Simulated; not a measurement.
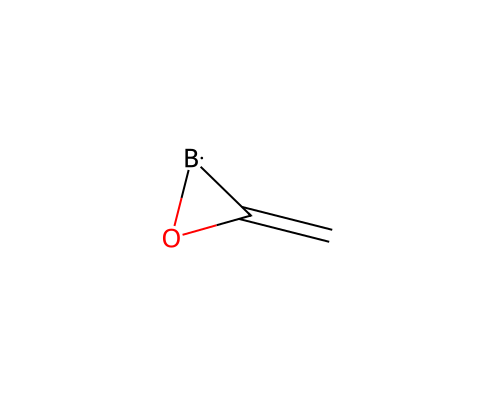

Source: calculation with the program.

Skeletal drawing of a molecule. State: neutral, doublet.

Write the SMILES.

C=C1[B]O1

What is the molecular formula?

C2H2BO.

An optimisation with PBE0-D4/def2-TZVP gave a structure of which point group?

Cs.

Time and hardware: the PBE0-D4/def2-TZVP relaxation behind this (6 atoms in its input) took 26 s of wall time on 2 threads of Arm Neoverse V1. The host was shared with other jobs. The program was a development build.
